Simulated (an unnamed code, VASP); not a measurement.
## P (bilayer of blue phosphorene) in two plane-wave programs

Wanted: the spread between two codes on one cell, functional and k mesh.

Main program and level: unnamed code; plane waves, with VASP 6.6.1 beside it; single point at PBE with D3(BJ) and band structure at PBE with D3(BJ).

### Step 1. Set-up

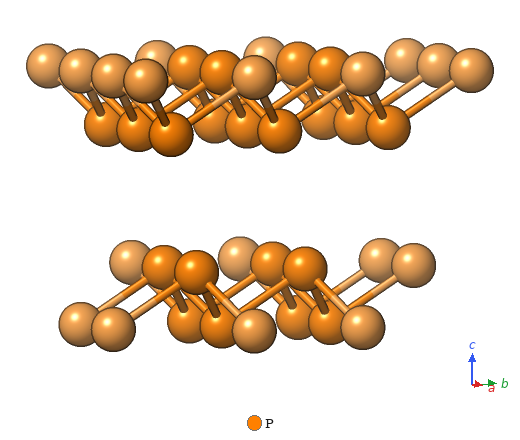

The cell as given, from the side, with the c axis up (phosphorus orange). 2×2×1 cells are drawn. Some periodic images of atoms are drawn too.

The cell holds 4 atoms: 4 P. Its edges and angles: a = 3.250 Å, b = 3.250 Å, c = 22.583 Å, α = 90.0°, β = 90.0°, γ = 120.0°. As first built, before any earlier steps moved the atoms: upper sheet same orientation, shifted by (0.67, 0.33). Vacuum lies along c.

### Step 2. The unnamed code: single point, PBE with D3(BJ)

The unnamed code runs on its default PAW (the set named soft_2) files.

With cell and atoms fixed, the geometry can't cause a difference; cores, projectors, grids and the points listed under the comparison can.

input.yaml

```yaml
crystal:
  lattice:
    - [3.2496853285, 0.0, 0.0]
    - [-1.6248426642, 2.8143100488, 0.0]
    - [0.0, 0.0, 22.5832425816]
  atoms:
    - { symbol: P, position: [0.33333333, 0.66666667, 0.37638528] }
    - { symbol: P, position: [0.66666667, 0.33333333, 0.43136504] }
    - { symbol: P, position: [1.0, 0.0, 0.56863496] }
    - { symbol: P, position: [0.33333333, 0.66666667, 0.62361472] }
hamiltonian:
  xc: pbe
  pseudopotentials: { kind: paw }
  dispersion: d3bj
kpoints:
  mp_grid: { grid: [12, 12, 1] }
scf:
  occupations: { method: gaussian, width: 0.03 }
  n_extra_bands: 5
efield:
  axis: 3
  dipole_correction: true
  ramp_width: 0.04
output:
  forces: true
  eigenvalues: true
```

Started as:

```sh
$ dft run input.yaml --threads 2 --pin off --max-ram 4608MiB --backend cpu --events-out ev --progress --plain --runs-dir out
```

Numbers of over 12 decimals in the logs are rounded to 6 here.

The program printed:

```text
scf.n_extra_bands = 5 over 10 filled bands (N_el = 20.0): the run solves 15 bands
Engine: dft, aarch64-unknown-linux-gnu
Pseudopotentials: kind: paw
Pseudopotential: P, paw, valence charge 5, recommended cutoff 420 eV (normal), P.paw
Functional definition: PBE
  parameter kappa = 0.804
  parameter beta = 0.066725
  exchange = pbe_x(kappa = kappa, mu = beta*pi^2/3)
  correlation = pbe_c(beta = beta)
Crystal: 4 atoms, lattice volume = 206.538 Å³
Basis set: ecut = 420 eV, 4143 PW (Γ), exchange–correlation on 48×48×320 points (8 copies of the dense FFT grid, shifted against one another)
Bands: 15, of which v1, the nominal top of the filled ones, is band 10 counted from 1 (9 counted from 0)
Symmetry: 6 space group operations
k-points: 19 of 144 (time reversal used)
Non-local potential: P, projectors of the file, l = 0: 2, l = 1: 2, l = 2: 2
PAW form: soft (Blöchl's): semilocal exchange-correlation on the pseudo side does not see the compensation charge
PAW one-centre angular grid: P, 110 points (default); XC on 64 Gauss nodes
Initial density: superposition of atomic densities (neutral atoms: chi_scale 0, normalization atom), corrected by the library's trained network
Initial wavefunctions: pseudopotential atomic-orbital guess
Functional: x = pbe(κ = 0.804, μ = 0.219515), c = pbe(β = 0.066725)
SCF iter   1: F=—  HF=-3023.639487 eV  |F-HF|=—  |Δ(HF+E_count)|=         —  Δρ=1.56e-3  dr2=2.83e-2  ethr=1.77e-3  p=0.000 e·Å  D=2.26e-14 V/Å  ΔV_dip=-0.00 eV  dr2_dipole=5.23e-8  V_vac-E_F(+/−)=4.78/4.78 eV  ⟨swp⟩=10.5  Hψ=2600  notcnv=0
efield: sawtooth ramp at fractional position 0.9800 (placed from the atoms, in the widest stretch of the axis that holds none; the zero of the levels goes with the place), width 0.0400; the density the first Hamiltonian is built on has a dipole p = 0.000 e·Å; the dipole correction subtracts the counter field D = 2.26e-14 V/Å, which shifts the + side's vacuum level by -0.00 eV against the − side's; the planar-averaged density in the ramp window peaks in size at 2.5e-6 e/Å³
preconditioner: auto → none  [insulator: Δε(μ)=1.007 eV  Ē_g=9.180 eV  σ=0.030 eV  W_gap=1.00  n_scr=12 (ndim 8)  ℏωp=11.6 eV  f_vac=0.572  D(μ)=0.00/eV (n_scr^D=0)  ε∞_Penn≈2.6]
SCF iter   2: F=—  HF=-3023.657032 eV  |F-HF|=—  |Δ(HF+E_count)|=   1.75e-2  Δρ=3.00e-3  dr2=1.51e-1  ethr=1.42e-4  p=-0.000 e·Å  D=-1.51e-4 V/Å  ΔV_dip=0.00 eV  dr2_dipole=9.01e-7  V_vac-E_F(+/−)=5.15/5.15 eV  ⟨swp⟩=4.4  Hψ=742  notcnv=0  defer=18
SCF iter   3: F=—  HF=-3023.637478 eV  |F-HF|=—  |Δ(HF+E_count)|=   1.96e-2  Δρ=6.66e-4  dr2=2.76e-3  ethr=1.42e-4  p=0.000 e·Å  D=4.56e-5 V/Å  ΔV_dip=-0.00 eV  dr2_dipole=1.28e-7  V_vac-E_F(+/−)=4.92/4.92 eV  ⟨swp⟩=3.2  Hψ=518  notcnv=0  defer=18
SCF iter   4: F=—  HF=-3023.637507 eV  |F-HF|=—  |Δ(HF+E_count)|=   2.93e-5  Δρ=1.81e-4  dr2=6.32e-5  ethr=1.38e-5  p=-0.000 e·Å  D=-2.21e-4 V/Å  ΔV_dip=0.00 eV  dr2_dipole=2.17e-6  V_vac-E_F(+/−)=4.95/4.94 eV  ⟨swp⟩=2.5  Hψ=401  notcnv=0  defer=18
SCF iter   5: F=—  HF=-3023.637529 eV  |F-HF|=—  |Δ(HF+E_count)|=   2.20e-5  Δρ=8.71e-5  dr2=7.17e-5  ethr=3.16e-7  p=0.001 e·Å  D=8.09e-4 V/Å  ΔV_dip=-0.02 eV  dr2_dipole=2.92e-5  V_vac-E_F(+/−)=4.94/4.96 eV  ⟨swp⟩=2.8  Hψ=524  notcnv=0  defer=17
SCF iter   6: F=—  HF=-3023.637546 eV  |F-HF|=—  |Δ(HF+E_count)|=   1.70e-5  Δρ=8.95e-5  dr2=1.46e-4  ethr=3.16e-7  p=-0.001 e·Å  D=-1.20e-3 V/Å  ΔV_dip=0.03 eV  dr2_dipole=6.41e-5  V_vac-E_F(+/−)=4.96/4.94 eV  ⟨swp⟩=2.1  Hψ=367  notcnv=0  defer=17
SCF iter   7: F=—  HF=-3023.637527 eV  |F-HF|=—  |Δ(HF+E_count)|=   1.92e-5  Δρ=1.21e-5  dr2=5.52e-7  ethr=3.16e-7  p=-0.000 e·Å  D=-1.35e-5 V/Å  ΔV_dip=0.00 eV  dr2_dipole=3.26e-9  V_vac-E_F(+/−)=4.95/4.95 eV  ⟨swp⟩=2.1  Hψ=350  notcnv=0  defer=17
SCF iter   8: F=—  HF=-3023.637527 eV  |F-HF|=—  |Δ(HF+E_count)|=   2.90e-8  Δρ=6.76e-6  dr2=1.83e-7  ethr=5.00e-10  p=-0.000 e·Å  D=-1.05e-5 V/Å  ΔV_dip=0.00 eV  dr2_dipole=1.99e-9  V_vac-E_F(+/−)=4.95/4.95 eV  ⟨swp⟩=12.4  Hψ=1871  notcnv=0
SCF iter   9: F=-3023.637527 eV  HF=-3023.637527 eV  |F-HF|=1.56e-10  |Δ(HF+E_count)|=   1.15e-8  Δρ=1.51e-6  dr2=5.19e-9  ethr=5.00e-10  p=-0.000 e·Å  D=-4.45e-7 V/Å  ΔV_dip=0.00 eV  dr2_dipole=2.15e-11  V_vac-E_F(+/−)=4.95/4.95 eV  ⟨swp⟩=5.1  Hψ=1043  notcnv=0
SCF 1 converged in 9 iterations: F = -3023.637527 eV  dr2 = 5.19e-9
  greatest PAW one-centre occupation: 0.819 electrons in one spin orbital (limit 2), on the P atom at site 1 (counted from 0), in its partial waves of l = 0
SCF converged after 9 iterations
Free energy (F): -3023.637527 eV
Harris-Foulkes:  -3023.637527 eV  (|F-HF|=1.56e-10)
Internal energy: -3023.637527 eV  (E = F + TS)
E sigma→0 (E₀):  -3023.637527 eV
Fermi energy:    -0.357673 eV
Dipole field:    D = 0.000006 V/Å  (p = 0.000006 e·Å, saw-weighted, corrected)
Work function:   Φ+ = 4.9472 eV   Φ− = 4.9473 eV
Levels:          The Fermi level and band energies are counted from a zero that moves with the ramp; work functions are not
--- Per-component energies (eV) ---
  E_band       = -137.246154
  E_kinetic    = 279.614706
  E_local      = -6471.855619  (includes V_loc(G=0)·N_el)
  E_nonlocal   = 136.257861
  E_hartree    = 3095.117293
  E_xc         = -244.683051
  E_vxc        = -241.298984  (∫ρ·V_xc dr)
  E_paw        = -2277.417517  (= ΣΔE_a)
  E_vpaw       = -30.201664  (= ΣTr[D̂ρ^β])
  E_aug_tail   = 0.000013  (compensation charges beyond the density's cutoff)
  E_efield     = 0.000000  (sawtooth field / dipole correction)
  E_vefield    = 0.000000  (∫n·V_field dr)
  E_ewald      = 2460.432577
  E_disp       = -1.103790  (pairwise vdW)
  E_smearing   = -0.000000  (= −TS)
  E_closure    = -0.000000  (closes the sum)
  Σ components = -3023.637527   (vs F -3023.637527, Δ=0.00e0)
--- Forces (eV/Å), atoms counted from 1 ---
  atom   1  P      0.00000000    -0.00000000    -0.03874320
  atom   2  P     -0.00000000     0.00000000    -0.01870370
  atom   3  P      0.00000000    -0.00000000     0.01871293
  atom   4  P     -0.00000000     0.00000000     0.03873788
  max |Σ_I F_I| component: 3.91e-6 eV/Å
--- Band table (eV; the first three rows and the last of 19) ---
  k-point 0: bands = [... 6 lower, -1.6600, -1.6538, -1.6538, -0.9635, 2.3037, 2.3037, 2.3845, 2.4598, ... 1 higher]
  k-point 1: bands = [... 6 lower, -2.5229, -1.9345, -1.8958, -0.9145, 2.0034, 2.1560, 2.6267, 2.7924, ... 1 higher]
  k-point 2: bands = [... 6 lower, -2.5238, -2.4991, -2.4401, -0.8654, 1.3566, 1.4587, 3.2505, 3.4702, ... 1 higher]
  k-point 18: bands = [... 6 lower, -3.5143, -3.4823, -3.4823, -3.2277, 0.5324, 0.5324, 3.0770, 3.9506, ... 1 higher]
```

Wall time 4.9 s (2 threads of Arm Neoverse V2, shared host); peak memory 0.38 GiB; 8.4 s of CPU time.

### Step 3. VASP: single point, PBE with D3(BJ)

The same cell, functional, mesh and smearing now go to VASP, with its own data sets and cutoff.

Lines of VASP's logs that name or quote its potential files are left out.

INCAR

```
SYSTEM = P
PREC = Normal
ENCUT = 350
EDIFF = 1E-05
NELM = 120
ISMEAR = 0
SIGMA = 0.03
LREAL = .FALSE.
ALGO = Fast
GGA = PE
IVDW = 12
NBANDS = 16
LORBIT = 11
LWAVE = .FALSE.
LCHARG = .FALSE.
KPAR = 4
IDIPOL = 3
LDIPOL = .TRUE.
DIPOL = 0.5 0.5 0.5
```

POSCAR

```
P
1.0
    3.2496853285      0.0000000000      0.0000000000
   -1.6248426642      2.8143100488      0.0000000000
    0.0000000000      0.0000000000     22.5832425816
P
4
Direct
    0.3333333300      0.6666666700      0.3763852800
    0.6666666700      0.3333333300      0.4313650400
    1.0000000000      0.0000000000      0.5686349600
    0.3333333300      0.6666666700      0.6236147200
```

KPOINTS

```
Automatic mesh
0
Gamma
12 12 1
0 0 0
```

Potentials, in the order of the species: P (PBE family, release 64).

Started as:

```sh
$ mpirun -np 4 vasp_std
```

The program printed:

```text
[banner, memory and clock lines left out]
running    4 mpi-ranks, on    1 nodes
 distrk:  each k-point on    1 cores,    4 groups
 distr:  one band on    1 cores,    1 groups

 POSCAR found type information on POSCAR P
 POSCAR found :  1 types and       4 ions
 LDA part: xc-table for (Slater+PW92), standard interpolation
 POSCAR, INCAR and KPOINTS ok, starting setup
 FFT: planning ... GRIDC
 FFT: planning ... GRID_SOFT
 FFT: planning ... GRID
 WAVECAR not read
 entering main loop
       N       E                     dE             d eps       ncg     rms          rms(c)
DAV:   1     0.988339091665E+02    0.98834E+02   -0.58567E+03   608   0.685E+02
DAV:   2    -0.128783191504E+02   -0.11171E+03   -0.10779E+03   872   0.150E+02
DAV:   3    -0.213712185388E+02   -0.84929E+01   -0.84500E+01   832   0.502E+01
DAV:   4    -0.215405491384E+02   -0.16933E+00   -0.16913E+00   928   0.825E+00
DAV:   5    -0.215446537583E+02   -0.41046E-02   -0.41042E-02   872   0.117E+00    0.103E+01
RMM:   6    -0.213940634765E+02    0.15059E+00   -0.83407E-02   617   0.143E+00    0.613E+00
RMM:   7    -0.213334072050E+02    0.60656E-01   -0.20312E-01   682   0.222E+00    0.288E-01
RMM:   8    -0.213340210189E+02   -0.61381E-03   -0.19067E-02   696   0.906E-01    0.782E-02
RMM:   9    -0.213345042343E+02   -0.48322E-03   -0.44013E-03   835   0.404E-01    0.129E-01
RMM:  10    -0.213345196843E+02   -0.15450E-04   -0.72174E-04   828   0.148E-01    0.281E-01
RMM:  11    -0.213346573177E+02   -0.13763E-03   -0.23737E-04   710   0.913E-02    0.177E-02
RMM:  12    -0.213346774002E+02   -0.20082E-04   -0.52492E-05   667   0.421E-02    0.102E-02
RMM:  13    -0.213346820429E+02   -0.46427E-05   -0.87182E-06   458   0.190E-02
   1 F= -.22438365E+02 E0= -.22438365E+02  d E =-.970175E-19
```

Hardware: 4 MPI ranks of Intel Xeon 6975P-C (Granite Rapids), shared host.

OUTCAR, selected parts (step 3):

```text
ion  position               nearest neighbor table
   1  0.333  0.667  0.376-   2 2.25   2 2.25   2 2.25
   2  0.667  0.333  0.431-   1 2.25   1 2.25   1 2.25
   3  0.000  0.000  0.569-   4 2.25   4 2.25   4 2.25
   4  0.333  0.667  0.624-   3 2.25   3 2.25   3 2.25

  LATTYP: Found a hexagonal cell.
 ALAT       =     3.2496853285
 C/A-ratio  =     6.9493628763

 Subroutine GETGRP returns: Found 12 space group operations
 (whereof  6 operations were pure point group operations)

The static configuration has the point symmetry C_3v.
 The point group associated with its full space group is D_3d.

 Found     19 irreducible k-points:

   k-points           NKPTS =     19   k-points in BZ     NKDIM =     19   number of bands    NBANDS=     16

   dimension x,y,z NGX =    16 NGY =   16 NGZ =  108
   dimension x,y,z NGXF=    32 NGYF=   32 NGZF=  216

   ENCUT  =  350.0 eV  25.72 Ry    5.07 a.u.   4.96  4.96 34.45*2*pi/ulx,y,z

   NELECT =      20.0000    total number of electrons

 k-points in reciprocal lattice and weights: Automatic mesh
   0.00000000  0.00000000  0.00000000       0.007
   0.08333333  0.00000000  0.00000000       0.042
   0.16666667  0.00000000  0.00000000       0.042
   0.25000000  0.00000000  0.00000000       0.042
   0.33333333  0.00000000  0.00000000       0.042
   0.41666667  0.00000000  0.00000000       0.042
   0.50000000  0.00000000  0.00000000       0.021
   0.08333333  0.08333333  0.00000000       0.042
   0.16666667  0.08333333  0.00000000       0.083
[...]
0.33333333  0.25000000  0.00000000       0.083
   0.33333333  0.33333333  0.00000000       0.014

 dipolmoment           0.000000      0.000000      0.000001 electrons x Angstroem

 average (electrostatic) potential at core
       1 -90.0467       2 -90.0430       3 -90.0429       4 -90.0467

 E-fermi :  -1.0816

 k-point     1 :       0.0000    0.0000    0.0000
  band No.  band energies     occupation
    ...
      6      -2.0310      2.00000
      7      -2.0309      2.00000
      8      -2.0248      2.00000
      9      -2.0248      2.00000
     10      -1.3632      2.00000
     11       1.9287      0.00000
     12       1.9287      0.00000
     13       2.0405      0.00000
     14       2.0864      0.00000
     15       2.0864      0.00000
    ...

 k-point     2 :       0.0833    0.0000    0.0000
  band No.  band energies     occupation
    ...
      6      -2.9380      2.00000
      7      -2.8945      2.00000
      8      -2.3060      2.00000
      9      -2.2670      2.00000
     10      -1.3147      2.00000
     11       1.6316      0.00000
     12       1.7857      0.00000
     13       2.2509      0.00000
     14       2.4182      0.00000
     15       2.8883      0.00000
    ...

 k-point     3 :       0.1667    0.0000    0.0000
  band No.  band energies     occupation
    ...
      6      -4.5191      2.00000
      7      -2.9226      2.00000
      8      -2.8714      2.00000
      9      -2.8119      2.00000
     10      -1.2673      2.00000
     11       0.9853      0.00000
     12       1.0867      0.00000
     13       2.8708      0.00000
     14       3.0924      0.00000
     15       3.6959      0.00000
    ...

 Edisp (eV)   -1.10368

  Total       0.27049     0.27049     0.03865     0.00000     0.00000     0.00000
  in kB       2.09827     2.09827     0.29983     0.00000     0.00000     0.00000
  external pressure =        1.50 kB  Pullay stress =        0.00 kB

  energy-cutoff  :      350.00
  volume of cell :      206.54
      direct lattice vectors                 reciprocal lattice vectors
     3.249685329  0.000000000  0.000000000     0.307722102  0.177663438  0.000000000
    -1.624842664  2.814310049  0.000000000     0.000000000  0.355326877  0.000000000
     0.000000000  0.000000000 22.583242582     0.000000000  0.000000000  0.044280621

 POSITION                                       TOTAL-FORCE (eV/Angst)
 -----------------------------------------------------------------------------------
     -0.00000      1.87621      8.50000         0.000000     -0.000000      0.041531
      1.62484      0.93810      9.74162        -0.000000     -0.000000     -0.102299
      0.00000      0.00000     12.84162        -0.000000     -0.000000      0.102299
     -0.00000      1.87621     14.08324        -0.000000      0.000000     -0.041531
 -----------------------------------------------------------------------------------
    total drift:                                0.000003     -0.000002      0.000020

  FREE ENERGIE OF THE ION-ELECTRON SYSTEM (eV)
  ---------------------------------------------------
  free  energy   TOTEN  =       -22.4383651185 eV

  energy  without entropy=      -22.4383651185  energy(sigma->0) =      -22.43836512

 vacuum level on the upper side and lower side of the slab         4.195         4.194

 total charge
# of ion       s       p       d       tot
------------------------------------------
    1        1.096   1.364   0.000   2.460
    2        1.099   1.363   0.000   2.462
    3        1.099   1.363   0.000   2.462
    4        1.096   1.364   0.000   2.460
--------------------------------------------------
tot          4.390   5.455   0.000   9.845

[... 3 further parts left out ...]
```

### Step 4. Comparison

Known differences besides the PAW data sets themselves: the cutoff is 420 eV in the unnamed code and 350 eV in VASP (PREC = Normal); VASP leaves aspherical gradient terms in its spheres out (LASPH is not set), the unnamed code keeps them. Total energies have different zeros and are not compared.

The two programs side by side:

```csv
quantity,unnamed code,VASP,difference
gap on the k mesh (eV),1.009,1.040,-0.031
```

Forces (eV/Å; atoms numbered as in POSCAR):

```csv
atom,"unnamed code x, y, z","VASP x, y, z"
P1,"0.000, 0.000, -0.039","0.000, 0.000, 0.042"
P2,"0.000, 0.000, -0.019","0.000, 0.000, -0.102"
P3,"0.000, 0.000, 0.019","0.000, 0.000, 0.102"
P4,"0.000, 0.000, 0.039","0.000, 0.000, -0.042"
```

The forces differ by 47 meV/Å r.m.s., which is 105.0 % of the r.m.s. force of 0.05 eV/Å (both taken over all components).

### Step 5. What moves the difference

The difference is large enough to ask for its cause, so further runs change the set-up of one program at a time, as the table lists.

```csv
run,r.m.s. force difference (meV/Å)
as above,47
The unnamed code's larger PAW set (cutoff 510 eV),37
norm-conserving potentials (cutoff 599 eV),52
```

Wall times of the further runs, in the table's order: the unnamed code 6.8 s and the unnamed code 7.8 s, on 2 threads of Arm Neoverse V2, shared host.

[end of part 1 of 2]

[Lines on the potential files, build, host, timing and source positions are cut from VASP's logs without a mark.]

[Logs are printed without paths, hosts, clocks, repeated set-up lines and the standing remarks that a program may print on its own settings, such as how far it seeks lower states.]

[Hosts, paths, dates, database ids (printed as entryN), source tags and the programs' standing remarks are cut or masked in the printed files.]
